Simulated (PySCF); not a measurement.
# One shape, several levels: Li2 (lithium dimer)

Aim: a comparison of 4 runs (BCCD(T)/6-31G, CCSDT(Q)/6-31G, CCSDT/6-31G, QCISD(T)/6-31G) of Li2 (lithium dimer). 

The calculation is run with PySCF 2.14.0.

## (1) The molecule

The species is Li2 (2 atoms), typed as a singlet with charge 0. As SMILES, `[Li][Li]`. The start is not the relaxed shape.

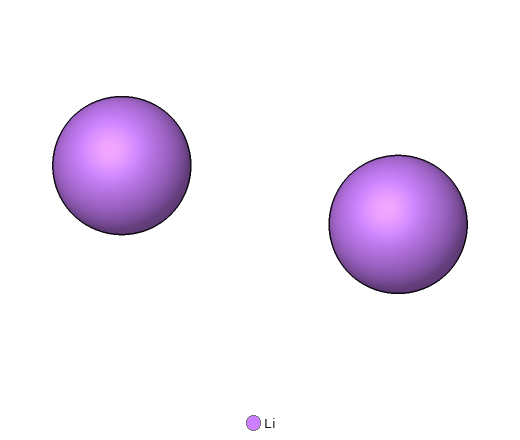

The structure, seen from a chosen angle (lithium purple).

## (2) The energy at BCCD(T)/6-31G (run 1)

Contents of calc.py:

```python
from pyscf import gto, cc
from pyscf.cc.bccd import bccd_kernel_

mol = gto.Mole()
mol.atom = '''
Li     0.000000     0.000000    -1.010248
Li     0.000000     0.000000     5.051049
'''
mol.charge = 0
mol.unit = 'bohr'
mol.verbose = 4
mol.basis = '6-31g'
mol.spin = 0
mol.max_memory = 1860
mol.build()

calc0 = mol.RHF()
calc0.conv_tol = 1e-10
calc0.kernel()
if not calc0.converged:
    calc0 = calc0.newton().run(calc0.mo_coeff, calc0.mo_occ)

mycc = cc.CCSD(calc0).run()
mycc = bccd_kernel_(mycc, diis=True)
e_t = mycc.ccsd_t()
e_final = mycc.e_tot + e_t
print(f'total energy: {e_final:.8f} hartree')
```

Command:

```
$ OMP_NUM_THREADS=1 python calc.py
```

Log:

```text
PySCF version 2.14.0

[INPUT] num. atoms = 2
[INPUT] num. electrons = 6
[INPUT] charge = 0
[INPUT] spin (= nelec alpha-beta = 2S) = 0
[INPUT] symmetry False subgroup None
[INPUT] Mole.unit = bohr
[INPUT] Symbol           X                Y                Z      unit          X                Y                Z       unit  Magmom
[INPUT]  1 Li     0.000000000000   0.000000000000  -0.534600218978 AA    0.000000000000   0.000000000000  -1.010248000000 Bohr   0.0
[INPUT]  2 Li     0.000000000000   0.000000000000   2.672900022040 AA    0.000000000000   0.000000000000   5.051049000000 Bohr   0.0

nuclear repulsion = 1.48483072187355
number of shells = 10
number of NR pGTOs = 44
number of NR cGTOs = 18
basis = 6-31g
ecp = {}

[... 33 lines left out ...]
converged SCF energy = -14.8630189523929
[... 11 lines left out ...]
Init t2, MP2 energy = -14.87931058693  E_corr(MP2) -0.0162916345371072
[... 12 lines left out ...]
CCSD converged
[... 24 lines left out ...]
CCSD converged
[... 21 lines left out ...]
CCSD converged
[... 3 lines left out ...]
******** <class 'pyscf.cc.ccsd.CCSD'> ********
CC2 = 0
CCSD nocc = 3, nmo = 18
max_cycle = 50
direct = 0
conv_tol = 1e-07
conv_tol_normt = 1e-05
diis_space = 6
diis_start_cycle = 0
diis_start_energy_diff = 1e+09
Init E_corr(CCSD) = -0.0277618454098753
cycle = 1  E_corr(CCSD) = -0.027763770361466  dE = -1.92495159e-06  norm(t1,t2) = 0.000130889
cycle = 2  E_corr(CCSD) = -0.0277635836572091  dE = 1.86704257e-07  norm(t1,t2) = 3.78496e-05
cycle = 3  E_corr(CCSD) = -0.027763438408292  dE = 1.45248917e-07  norm(t1,t2) = 1.81923e-05
cycle = 4  E_corr(CCSD) = -0.0277633332235711  dE = 1.05184721e-07  norm(t1,t2) = 5.80126e-06
cycle = 5  E_corr(CCSD) = -0.0277632878866683  dE = 4.53369029e-08  norm(t1,t2) = 2.08282e-06
CCSD converged
E(CCSD) = -14.89013752575955  E_corr = -0.02776328788666826
BCC iter:    2  E:     -14.890137525760  dE:    4.135e-08  |t1|:    7.731e-07
CCSD(T) correction = -4.94835232223198e-05
total energy: -14.89018701 hartree
```

Wall time 0.68 s (1 thread of AMD EPYC 9R14 (Zen 4), shared host); peak memory 0.12 GiB.

## (3) A single-point energy at CCSDT(Q)/6-31G (run 2)

Contents of input.xyz:

```xyz
2
Li2
Li     0.000000     0.000000    -0.534600
Li     0.000000     0.000000     2.672900
```

Contents of job.py:

```python
from pyscf import gto, scf, cc

system = gto.Mole()
system.atom = 'input.xyz'
system.basis = '6-31g'
system.verbose = 4
system.max_memory = 1860
system.spin = 0
system.build()

hf = scf.RHF(system)
hf.conv_tol = 1e-10
hf.kernel()
if not hf.converged:
    hf = hf.newton().run(hf.mo_coeff, hf.mo_occ)

mycc = cc.CCSDT(hf)
mycc.kernel()
e_bracket, e_q = mycc.ccsdt_q()
e_tot = mycc.e_tot + e_q
print(f'total energy: {e_tot:.8f} hartree')
```

Command:

```
$ OMP_NUM_THREADS=1 python job.py
```

Log:

```text
PySCF version 2.14.0

[INPUT] num. atoms = 2
[INPUT] num. electrons = 6
[INPUT] charge = 0
[INPUT] spin (= nelec alpha-beta = 2S) = 0
[INPUT] symmetry False subgroup None
[INPUT] Mole.unit = angstrom
[INPUT] Symbol           X                Y                Z      unit          X                Y                Z       unit  Magmom
[INPUT]  1 Li     0.000000000000   0.000000000000  -0.534600000000 AA    0.000000000000   0.000000000000  -1.010247586192 Bohr   0.0
[INPUT]  2 Li     0.000000000000   0.000000000000   2.672900000000 AA    0.000000000000   0.000000000000   5.051048958350 Bohr   0.0

nuclear repulsion = 1.48483083344661
number of shells = 10
number of NR pGTOs = 44
number of NR cGTOs = 18
basis = 6-31g
ecp = {}

[... 33 lines left out ...]
converged SCF energy = -14.8630189559829
[... 15 lines left out ...]
WARN: A large `blksize` is being used, which may cause large memory consumption
[... 3 lines left out ...]
WARN: A large `blksize_oovv` is being used, which may cause large memory consumption
[... 3 lines left out ...]
WARN: A large `blksize_oooo` is being used, which may cause large memory consumption
[... 10 lines left out ...]
Init t2, MP2 energy = -14.879310590346  E_corr(MP2) -0.016291634364
[... 14 lines left out ...]
RCCSDT converged
[... 5 lines left out ...]
total energy: -14.89019329 hartree
```

Run time: 0.9 s. Hardware: 1 thread of AMD EPYC 9R14 (Zen 4), shared host; peak memory 0.11 GiB.

Run 3 isn't shown in full; the table further down has it.

## (4) The energy at QCISD(T)/6-31G (run 4)

Contents of geometry.xyz:

```xyz
2

Li     0.000000     0.000000    -0.534600
Li     0.000000     0.000000     2.672900
```

Contents of calc.py:

```python
from pyscf import gto, scf, cc

mol = gto.M(
    atom='geometry.xyz',
    verbose=3,
    spin=0,
    max_memory=1860,
    basis='6-31g',
)

mf = scf.RHF(mol)
mf.conv_tol = 1e-10
mf.kernel()
if not mf.converged:
    mf = mf.newton().run(mf.mo_coeff, mf.mo_occ)

mycc = cc.QCISD(mf)
mycc.kernel()
e_t = mycc.qcisd_t()
e_final = mycc.e_tot + e_t
print(f'total energy: {e_final:.8f} hartree')
```

Command:

```
$ OMP_NUM_THREADS=1 python calc.py
```

Log:

```text
converged SCF energy = -14.8630189559829
E(QCISD) = -14.89013658865519  E_corr = -0.02711763267227802
QCISD(T) correction = -4.98868639095954e-05
total energy: -14.89018648 hartree
```

Run time: 0.52 s. Hardware: 1 thread of AMD EPYC 9R14 (Zen 4), shared host; peak memory 0.1 GiB.

## (5) Overview of the runs

```csv
run,level,energy (Eh),correlation energy (mEh),wall time
1,BCCD(T)/6-31G,-14.890187,-27.2,0.68 s
2,CCSDT(Q)/6-31G,-14.890193,-27.2,0.9 s
3,CCSDT/6-31G,-14.890192,-27.2,0.82 s
4,QCISD(T)/6-31G,-14.890186,-27.2,0.52 s
```

## (6) Summary of results

```
                                    quantity         value
                         run 4: total energy  -14.89019 Eh
 run 4: dipole moment (Hartree–Fock density)        0.00 D
  run 4: HOMO energy (Hartree–Fock orbitals)      -4.56 eV
  run 4: LUMO energy (Hartree–Fock orbitals)       0.27 eV
run 4: HOMO–LUMO gap (Hartree–Fock orbitals)       4.83 eV
                   run 4: correlation energy     -27.2 mEh
                       run 4: (T) correction     -0.05 mEh
                        run 4: T1 diagnostic         0.019
```

What this shows: All runs together took 2.9 s, the longest 0.9 s.
